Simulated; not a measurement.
# Si2NH8F: molecular dynamics (part 4 of 5)

Continued. System: Si2NH8F. Method: UKS PBE0-D4/6-31G. It belongs to a series of runs on one base structure; here: dynamics from the start.

Geometry of the input (Å):
```
Si -0.6148  -0.3580  -0.4741
F  1.2551  -0.3639  -1.1981
H  -0.8457  -1.0917  -1.7127
H  -2.0013  0.1263  -0.1873
Si 0.2155  -1.1180  1.5348
H  1.0720  0.8264  -1.2632
N  0.0411  1.6071  -0.9328
H  -0.0025  -0.1570  2.6257
H  -0.5019  -2.3421  1.9067
H  1.6442  -1.4358  1.5535
H  -0.4359  2.0661  -1.6901
H  0.1742  2.2406  -0.1626
```

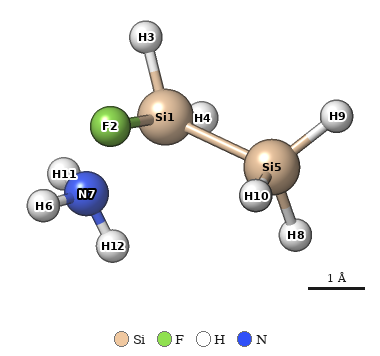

**Figure 1.** The geometry at step 90 of the log (ball-and-stick view, seen at a tilt; atoms are numbered from 1 in the order of the input).

**Trajectory as extended XYZ, continued**
```
12
Properties=species:S:1:pos:R:3:forces:R:3 step=65 time_fs=32.5 energy=-20077.68235 temperature=307.8
Si   -0.4976   -0.2898   -0.5573   -0.7053  -0.5690   1.0705
F     1.1813   -0.4528   -1.1661    0.3058   0.0791  -0.4652
H    -1.1231   -1.2290   -1.5234   -0.0486  -0.1952  -0.3955
H    -1.8206    0.4638   -0.1053   -0.0111  -0.5914   0.1315
Si    0.2182   -1.1359    1.5584    0.2817   0.2929  -0.3529
H     0.9915    1.4651   -1.4176   -3.4110   0.6063   1.8066
N    -0.0478    1.5824   -0.9116    3.2312   0.7147  -2.0429
H    -0.1437   -0.1582    2.6044   -0.1811   0.5479   0.4695
H    -0.4701   -2.3570    1.9932   -0.4099  -0.6756   0.0696
H     1.6915   -1.3714    1.7493    0.0165  -0.0191  -0.1955
H    -0.7499    2.0682   -1.5205    0.9353  -0.4035   0.9750
H     0.0129    1.9686    0.0522   -0.0036   0.2128  -1.0705
12
Properties=species:S:1:pos:R:3:forces:R:3 step=68 time_fs=34.0 energy=-20077.73064 temperature=345.6
Si   -0.4910   -0.2897   -0.5545   -0.7197  -1.1676   0.4336
F     1.1734   -0.4567   -1.1674    0.4161   0.1109  -0.4543
H    -1.1179   -1.2417   -1.5601    0.1676   0.1196   0.0010
H    -1.8117    0.4008   -0.1130   -0.2057  -0.2343   0.2039
Si    0.2149   -1.1369    1.5588    0.5139   0.1018   0.0129
H     0.9787    1.5141   -1.4266   -3.2124   0.4181   1.8183
N    -0.0445    1.5882   -0.9147    2.3136   1.5995  -1.6615
H    -0.1325   -0.1384    2.6113   -0.1549   0.3424   0.2862
H    -0.4647   -2.3805    2.0071   -0.2637  -0.3448  -0.0163
H     1.7109   -1.3697    1.7579   -0.3351   0.0281  -0.2429
H    -0.7673    2.0887   -1.5306    1.4398  -0.8261   1.3938
H     0.0032    1.9959    0.0656    0.0404  -0.1478  -1.7747
12
Properties=species:S:1:pos:R:3:forces:R:3 step=70 time_fs=35.0 energy=-20077.94640 temperature=509.9
Si   -0.4869   -0.2900   -0.5523   -0.6778  -1.5515   0.0551
F     1.1683   -0.4593   -1.1686    0.4598   0.1460  -0.4300
H    -1.1127   -1.2492   -1.5851    0.2772   0.2886   0.2276
H    -1.8079    0.3556   -0.1158   -0.3400   0.0177   0.2421
Si    0.2130   -1.1376    1.5590    0.5480  -0.0180   0.3289
H     0.9317    1.5520   -1.4109   -2.1165   0.2423   1.3092
N    -0.0402    1.5933   -0.9182    1.2771   1.7444  -1.0221
H    -0.1269   -0.1209    2.6197   -0.1172   0.1372   0.0998
H    -0.4644   -2.4008    2.0164   -0.1328  -0.0532  -0.0966
H     1.7203   -1.3683    1.7608   -0.4962   0.0466  -0.2591
H    -0.7623    2.0931   -1.5211    1.2219  -0.7814   1.1785
H    -0.0028    2.0128    0.0543    0.0965  -0.2184  -1.6332
12
Properties=species:S:1:pos:R:3:forces:R:3 step=73 time_fs=36.5 energy=-20078.05089 temperature=586.1
Si   -0.4811   -0.2916   -0.5492   -0.5670  -1.9554  -0.3756
F     1.1612   -0.4630   -1.1707    0.5256   0.2203  -0.3913
H    -1.0998   -1.2550   -1.6180    0.3599   0.4394   0.4601
H    -1.8087    0.2887   -0.1157   -0.4798   0.3641   0.2638
Si    0.2103   -1.1386    1.5595    0.4775  -0.1385   0.7651
H     0.8316    1.6126   -1.3683    2.2528  -0.0190  -0.9006
N    -0.0326    1.6032   -0.9245   -2.1529   1.0763   1.1679
H    -0.1205   -0.0928    2.6334   -0.0606  -0.1774  -0.1812
H    -0.4661   -2.4313    2.0282    0.0422   0.3535  -0.2081
H     1.7254   -1.3654    1.7605   -0.5905   0.0514  -0.2576
H    -0.7354    2.0868   -1.4879    0.0174  -0.2059   0.1521
H    -0.0099    2.0347    0.0103    0.1753  -0.0089  -0.4946
12
Properties=species:S:1:pos:R:3:forces:R:3 step=75 time_fs=37.5 energy=-20077.76483 temperature=372.4
Si   -0.4775   -0.2935   -0.5472   -0.5058  -2.0500  -0.5512
F     1.1568   -0.4653   -1.1724    0.5960   0.2658  -0.3748
H    -1.0870   -1.2538   -1.6348    0.3581   0.4676   0.5353
H    -1.8148    0.2481   -0.1124   -0.4901   0.5420   0.2451
Si    0.2088   -1.1393    1.5602    0.3739  -0.1680   0.9698
H     0.7853    1.6532   -1.3473    5.6848   0.0063  -2.6929
N    -0.0291    1.6108   -0.9280   -4.5604  -0.0821   2.8029
H    -0.1171   -0.0757    2.6408   -0.0337  -0.3490  -0.3282
H    -0.4669   -2.4480    2.0338    0.1206   0.5517  -0.2586
H     1.7218   -1.3628    1.7572   -0.5482   0.0391  -0.2397
H    -0.7155    2.0793   -1.4625   -1.2018   0.4296  -0.8424
H    -0.0127    2.0489   -0.0266    0.2066   0.3470   0.7346
12
Properties=species:S:1:pos:R:3:forces:R:3 step=77 time_fs=38.5 energy=-20077.70314 temperature=324.8
Si   -0.4741   -0.2960   -0.5454   -0.4952  -1.9957  -0.6236
F     1.1527   -0.4675   -1.1743    0.6983   0.2881  -0.3683
H    -1.0708   -1.2481   -1.6465    0.3127   0.4400   0.5453
H    -1.8255    0.2125   -0.1068   -0.4189   0.6585   0.1998
Si    0.2074   -1.1401    1.5612    0.2355  -0.1561   1.0801
H     0.7908    1.6938   -1.3507    5.1278  -0.0279  -2.4789
N    -0.0285    1.6184   -0.9296   -3.3037  -1.0494   2.3241
H    -0.1139   -0.0620    2.6450   -0.0193  -0.4704  -0.4244
H    -0.4666   -2.4595    2.0369    0.1607   0.6711  -0.2826
H     1.7130   -1.3599    1.7517   -0.4235   0.0153  -0.2093
H    -0.7070    2.0758   -1.4450   -2.1005   0.9007  -1.6022
H    -0.0135    2.0665   -0.0564    0.2263   0.7257   1.8399
12
Properties=species:S:1:pos:R:3:forces:R:3 step=80 time_fs=40.0 energy=-20077.95646 temperature=514.9
Si   -0.4693   -0.3012   -0.5431   -0.5808  -1.6890  -0.5345
F     1.1472   -0.4705   -1.1774    0.8896   0.2903  -0.3703
H    -1.0411   -1.2320   -1.6545    0.1673   0.3016   0.4404
H    -1.8486    0.1712   -0.0951   -0.1814   0.7262   0.0922
Si    0.2054   -1.1414    1.5634   -0.0122  -0.0685   1.0593
H     0.8769    1.7529   -1.3935   -0.3064  -0.5948   0.1548
N    -0.0309    1.6285   -0.9295    1.2037  -0.2100  -0.5016
H    -0.1096   -0.0499    2.6437   -0.0222  -0.5430  -0.4615
H    -0.4633   -2.4646    2.0365    0.1465   0.6907  -0.2650
H     1.6929   -1.3554    1.7397   -0.1077  -0.0373  -0.1471
H    -0.7305    2.0859   -1.4469   -1.4236   0.4904  -1.2637
H    -0.0106    2.1058   -0.0681    0.2273   0.6433   1.7969
12
Properties=species:S:1:pos:R:3:forces:R:3 step=82 time_fs=41.0 energy=-20077.89422 temperature=468.6
Si   -0.4664   -0.3053   -0.5418   -0.6728  -1.3874  -0.3584
F     1.1440   -0.4723   -1.1798    1.0182   0.2938  -0.3738
H    -1.0192   -1.2175   -1.6544    0.0251   0.1521   0.2958
H    -1.8665    0.1522   -0.0860    0.0265   0.7227   0.0054
Si    0.2041   -1.1423    1.5653   -0.1694   0.0273   0.9295
H     0.9389    1.7861   -1.4241   -2.4781  -0.8806   1.1776
N    -0.0320    1.6349   -0.9296    1.9832   1.2207  -1.2456
H    -0.1069   -0.0483    2.6374   -0.0400  -0.5145  -0.4139
H    -0.4593   -2.4598    2.0330    0.0882   0.5968  -0.2186
H     1.6778   -1.3527    1.7298    0.1512  -0.0775  -0.1021
H    -0.7644    2.0993   -1.4640   -0.0989  -0.2194  -0.3641
H    -0.0060    2.1399   -0.0541    0.1668   0.0660   0.6682
12
Properties=species:S:1:pos:R:3:forces:R:3 step=85 time_fs=42.5 energy=-20077.63668 temperature=272.8
Si   -0.4624   -0.3124   -0.5401   -0.8037  -0.8726   0.0248
F     1.1404   -0.4748   -1.1836    1.1822   0.3228  -0.3766
H    -0.9863   -1.1935   -1.6496   -0.2299  -0.1296  -0.0054
H    -1.8922    0.1366   -0.0726    0.3362   0.6743  -0.1233
Si    0.2020   -1.1436    1.5687   -0.2947   0.1994   0.5901
H     0.9857    1.8198   -1.4482   -3.5228  -1.0244   1.6217
N    -0.0312    1.6464   -0.9313    1.5611   2.7371  -1.0879
H    -0.1038   -0.0548    2.6208   -0.0882  -0.3578  -0.2390
H    -0.4521   -2.4424    2.0241   -0.0649   0.3074  -0.1033
H     1.6585   -1.3502    1.7134    0.5038  -0.1301  -0.0437
H    -0.8139    2.1140   -1.4938    1.4158  -0.9165   0.7176
H     0.0036    2.1903   -0.0248    0.0051  -0.8099  -0.9749
12
Properties=species:S:1:pos:R:3:forces:R:3 step=87 time_fs=43.5 energy=-20077.60589 temperature=249.6
Si   -0.4601   -0.3175   -0.5389   -0.8660  -0.5332   0.3005
F     1.1386   -0.4762   -1.1864    1.2590   0.3576  -0.3749
H    -0.9668   -1.1787   -1.6460   -0.4006  -0.3212  -0.2220
H    -1.9058    0.1344   -0.0649    0.5082   0.6227  -0.1965
Si    0.2005   -1.1444    1.5713   -0.2439   0.3055   0.2949
H     0.9759    1.8301   -1.4454   -3.3309  -0.9946   1.4840
N    -0.0292    1.6562   -0.9334    1.0572   2.9944  -0.7175
H    -0.1027   -0.0636    2.6066   -0.1313  -0.1859  -0.0633
H    -0.4479   -2.4267    2.0168   -0.1980   0.0401  -0.0054
H     1.6512   -1.3500    1.7018    0.6394  -0.1500  -0.0165
H    -0.8320    2.1137   -1.5065    1.8099  -1.0233   1.0254
H     0.0103    2.2154   -0.0146   -0.1031  -1.1120  -1.5088
12
Properties=species:S:1:pos:R:3:forces:R:3 step=90 time_fs=45.0 energy=-20077.85439 temperature=437.8
Si   -0.4572   -0.3255   -0.5370   -0.9228  -0.1304   0.6043
F     1.1373   -0.4780   -1.1910    1.3042   0.4239  -0.3625
H    -0.9451   -1.1627   -1.6451   -0.5946  -0.5270  -0.4555
H    -1.9166    0.1420   -0.0571    0.6846   0.5298  -0.2757
Si    0.1981   -1.1453    1.5753    0.0640   0.3875  -0.1717
H     0.9051    1.8284   -1.4165   -1.4036  -0.7215   0.4614
N    -0.0251    1.6748   -0.9373   -0.3994   2.2411   0.3018
H    -0.1035   -0.0795    2.5849   -0.2003   0.1287   0.2450
H    -0.4454   -2.4034    2.0061   -0.3967  -0.3778   0.1405
H     1.6517   -1.3524    1.6842    0.6078  -0.1463   0.0073
H    -0.8272    2.0954   -1.5075    1.4798  -0.7507   0.8654
H     0.0182    2.2332   -0.0262   -0.2230  -1.0572  -1.3603
12
Properties=species:S:1:pos:R:3:forces:R:3 step=92 time_fs=46.0 energy=-20077.92865 temperature=492.3
Si   -0.4556   -0.3310   -0.5355   -0.9473   0.0102   0.6579
F     1.1372   -0.4790   -1.1943    1.2802   0.4708  -0.3459
H    -0.9376   -1.1581   -1.6496   -0.6497  -0.5639  -0.4828
H    -1.9159    0.1535   -0.0551    0.7406   0.4661  -0.3054
Si    0.1965   -1.1458    1.5780    0.3645   0.3567  -0.4304
H     0.8387    1.8182   -1.3904    1.6114  -0.3339  -1.1014
N    -0.0226    1.6891   -0.9398   -2.4353   0.9217   1.6570
H    -0.1064   -0.0891    2.5729   -0.2365   0.3261   0.4338
H    -0.4483   -2.3918    2.0004   -0.4866  -0.5838   0.2100
H     1.6593   -1.3558    1.6725    0.4369  -0.1227   0.0181
H    -0.8060    2.0740   -1.4977    0.5756  -0.2975   0.3020
H     0.0210    2.2323   -0.0503   -0.2536  -0.6499  -0.6130
12
Properties=species:S:1:pos:R:3:forces:R:3 step=94 time_fs=47.0 energy=-20077.74783 temperature=357.7
Si   -0.4544   -0.3364   -0.5337   -0.9663   0.0398   0.5675
F     1.1377   -0.4797   -1.1977    1.2165   0.5111  -0.3232
H    -0.9361   -1.1588   -1.6587   -0.6346  -0.5098  -0.3859
H    -1.9081    0.1695   -0.0560    0.7430   0.4043  -0.3142
Si    0.1950   -1.1462    1.5804    0.6511   0.2505  -0.5883
H     0.7882    1.8048   -1.3751    4.9367  -0.0070  -2.8363
N    -0.0218    1.7041   -0.9411   -4.3279  -0.7860   3.0513
H    -0.1115   -0.0955    2.5650   -0.2520   0.4623   0.5624
H    -0.4558   -2.3857    1.9967   -0.5097  -0.6677   0.2382
H     1.6711   -1.3603    1.6610    0.1921  -0.0885   0.0312
H    -0.7795    2.0497   -1.4851   -0.8308   0.3268  -0.6122
H     0.0214    2.2255   -0.0801   -0.2182   0.0643   0.6093
12
Properties=species:S:1:pos:R:3:forces:R:3 step=97 time_fs=48.5 energy=-20077.78741 temperature=387.4
Si   -0.4532   -0.3445   -0.5307   -0.9661  -0.0299   0.2135
F     1.1397   -0.4802   -1.2032    1.0737   0.5354  -0.2841
H    -0.9451   -1.1685   -1.6786   -0.5035  -0.3062  -0.0655
H    -1.8833    0.2006   -0.0629    0.6376   0.3107  -0.2827
Si    0.1933   -1.1466    1.5838    0.8989   0.0006  -0.5738
H     0.7982    1.7840   -1.4015    3.4373  -0.2026  -1.9189
N    -0.0257    1.7253   -0.9393   -1.2573  -2.4423   1.4433
H    -0.1237   -0.0968    2.5633   -0.2168   0.4784   0.5781
H    -0.4759   -2.3882    1.9953   -0.3966  -0.5266   0.1957
H     1.6914   -1.3686    1.6443   -0.1971  -0.0334   0.0629
H    -0.7588    2.0209   -1.4801   -2.4548   1.0095  -1.7162
H     0.0185    2.2190   -0.1096   -0.0552   1.2064   2.3478
12
Properties=species:S:1:pos:R:3:forces:R:3 step=99 time_fs=49.5 energy=-20077.98997 temperature=541.1
Si   -0.4528   -0.3499   -0.5286   -0.9170  -0.0765  -0.1017
F     1.1417   -0.4803   -1.2071    0.9590   0.5261  -0.2569
H    -0.9573   -1.1790   -1.6931   -0.3755  -0.1413   0.1931
H    -1.8590    0.2251   -0.0709    0.4944   0.2492  -0.2311
Si    0.1925   -1.1468    1.5858    0.8981  -0.1692  -0.4110
H     0.8499    1.7682   -1.4441    0.0108  -0.2376   0.1192
N    -0.0298    1.7375   -0.9367    1.6010  -2.3498  -0.8821
H    -0.1344   -0.0919    2.5691   -0.1528   0.3589   0.4668
H    -0.4942   -2.3964    1.9968   -0.2434  -0.2969   0.1268
H     1.7031   -1.3746    1.6339   -0.4081  -0.0028   0.0919
H    -0.7718    2.0127   -1.4955   -1.8915   0.8614  -1.3041
H     0.0156    2.2273   -0.1040    0.0248   1.2785   2.1890
12
Properties=species:S:1:pos:R:3:forces:R:3 step=102 time_fs=51.0 energy=-20077.94511 temperature=508.2
Si   -0.4528   -0.3580   -0.5256   -0.7545  -0.1069  -0.5652
F     1.1457   -0.4798   -1.2131    0.7591   0.5023  -0.2117
H    -0.9820   -1.1968   -1.7106   -0.1756   0.0738   0.5364
H    -1.8143    0.2663   -0.0869    0.1924   0.1688  -0.1162
Si    0.1918   -1.1473    1.5885    0.6825  -0.3496  -0.0477
H     0.9221    1.7410   -1.5026   -2.7243   0.0576   1.8468
N    -0.0338    1.7529   -0.9340    2.2400  -1.0580  -2.1994
H    -0.1529   -0.0789    2.5856   -0.0179   0.0616   0.1862
H    -0.5255   -2.4132    2.0011    0.0268   0.1081   0.0071
H     1.7130   -1.3836    1.6201   -0.5894   0.0255   0.1406
H    -0.8199    2.0144   -1.5379    0.3608   0.2445   0.4050
H     0.0116    2.2603   -0.0614    0.0001   0.2722   0.0182
12
Properties=species:S:1:pos:R:3:forces:R:3 step=104 time_fs=52.0 energy=-20077.76669 temperature=372.9
Si   -0.4531   -0.3635   -0.5238   -0.6082  -0.1184  -0.8062
F     1.1488   -0.4792   -1.2172    0.6059   0.4932  -0.1758
H    -1.0008   -1.2080   -1.7164   -0.0576   0.1719   0.6969
H    -1.7818    0.2959   -0.0991   -0.0389   0.1241  -0.0254
Si    0.1917   -1.1478    1.5903    0.4422  -0.4037   0.1976
H     0.9410    1.7231   -1.5216   -3.1876   0.2781   2.1866
N    -0.0346    1.7622   -0.9340    1.7530  -0.3219  -2.0653
H    -0.1657   -0.0690    2.5992    0.0781  -0.1507  -0.0187
H    -0.5464   -2.4236    2.0042    0.1910   0.3430  -0.0622
H     1.7128   -1.3893    1.6125   -0.6058   0.0298   0.1714
H    -0.8510    2.0194   -1.5639    1.4628  -0.0210   1.2624
H     0.0090    2.2871   -0.0294   -0.0350  -0.4245  -1.3614
12
Properties=species:S:1:pos:R:3:forces:R:3 step=106 time_fs=53.0 energy=-20077.69073 temperature=315.3
Si   -0.4536   -0.3690   -0.5222   -0.4565  -0.1329  -0.9609
F     1.1522   -0.4783   -1.2214    0.4374   0.4914  -0.1338
H    -1.0201   -1.2177   -1.7155    0.0381   0.2266   0.7892
H    -1.7497    0.3266   -0.1115   -0.2611   0.0791   0.0652
Si    0.1917   -1.1484    1.5921    0.1585  -0.4073   0.3993
H     0.9299    1.7078   -1.5200   -2.9677   0.4496   2.1020
N    -0.0342    1.7712   -0.9354    1.1793   0.0757  -1.6667
H    -0.1777   -0.0605    2.6126    0.1649  -0.3319  -0.1993
H    -0.5655   -2.4308    2.0067    0.3195   0.5132  -0.1134
H     1.7068   -1.3948    1.6065   -0.5369   0.0216   0.1978
H    -0.8685    2.0242   -1.5781    1.9632  -0.1366   1.6527
H     0.0061    2.3101   -0.0100   -0.0385  -0.8486  -2.1321
12
Properties=species:S:1:pos:R:3:forces:R:3 step=109 time_fs=54.5 energy=-20077.90304 temperature=475.9
Si   -0.4547   -0.3774   -0.5206   -0.2641  -0.1418  -1.0033
F     1.1577   -0.4765   -1.2279    0.1621   0.4997  -0.0609
H    -1.0483   -1.2281   -1.7000    0.1282   0.2249   0.7931
H    -1.7066    0.3740   -0.1288   -0.5095  -0.0152   0.1765
Si    0.1919   -1.1496    1.5952   -0.2978  -0.3332   0.5764
H     0.8633    1.6931   -1.4818   -1.0692   0.4877   1.0064
N    -0.0323    1.7848   -0.9396   -0.2282   0.2145  -0.4939
H    -0.1926   -0.0542    2.6288    0.2605  -0.5011  -0.3827
H    -0.5882   -2.4322    2.0083    0.4245   0.6202  -0.1496
H     1.6887   -1.4026    1.6012   -0.2888  -0.0138   0.2247
H    -0.8600    2.0291   -1.5702    1.6654  -0.0998   1.4161
H     0.0012    2.3291   -0.0192    0.0168  -0.9422  -2.1027
12
Properties=species:S:1:pos:R:3:forces:R:3 step=111 time_fs=55.5 energy=-20077.99922 temperature=547.0
Si   -0.4556   -0.3831   -0.5199   -0.1740  -0.1035  -0.9024
F     1.1615   -0.4750   -1.2323   -0.0274   0.5102  -0.0107
H    -1.0656   -1.2323   -1.6802    0.1473   0.1669   0.7060
H    -1.6837    0.4055   -0.1383   -0.5857  -0.1104   0.2219
Si    0.1918   -1.1506    1.5974   -0.5852  -0.2411   0.5984
H     0.8038    1.6890   -1.4430    1.7423   0.2064  -0.6610
N    -0.0311    1.7941   -0.9428   -1.9711   0.0649   0.9801
H    -0.1996   -0.0557    2.6353    0.2952  -0.5325  -0.4332
H    -0.5984   -2.4258    2.0077    0.4296   0.5880  -0.1458
H     1.6728   -1.4080    1.6003   -0.0519  -0.0498   0.2329
H    -0.8341    2.0312   -1.5477    0.6969   0.0858   0.6590
H    -0.0020    2.3306   -0.0505    0.0839  -0.5849  -1.2453
12
Properties=species:S:1:pos:R:3:forces:R:3 step=114 time_fs=57.0 energy=-20077.73940 temperature=352.4
Si   -0.4569   -0.3916   -0.5194   -0.0796   0.1185  -0.5815
F     1.1671   -0.4723   -1.2388   -0.2886   0.5178   0.0503
H    -1.0891   -1.2360   -1.6383    0.1099  -0.0062   0.4470
H    -1.6598    0.4503   -0.1486   -0.5666  -0.3102   0.2450
Si    0.1914   -1.1521    1.6012   -0.8975  -0.0618   0.4786
H     0.7554    1.6850   -1.4022    5.2690  -0.4050  -2.7521
N    -0.0321    1.8080   -0.9462   -2.9951  -1.0301   2.3459
H    -0.2046   -0.0674    2.6373    0.2987  -0.4504  -0.3918
H    -0.6062   -2.4061    2.0042    0.3367   0.3870  -0.0974
H     1.6489   -1.4170    1.6031    0.3274  -0.1106   0.2320
H    -0.7879    2.0369   -1.5063   -1.7387   0.6331  -1.2806
H    -0.0049    2.3251   -0.1145    0.2244   0.7178   1.3046
```

Run time: the PBE0-D4/6-31G dynamics run behind this (12 atoms in its input) took 19 min on one thread of Arm Neoverse N1, with a peak memory of 0.19 GiB. The command was `dft run input.yaml --threads 1 --pin off --max-ram 2048MiB --backend cpu --events-out ev --progress --plain --runs-dir out`. The host was shared with other jobs. The program was a development build.
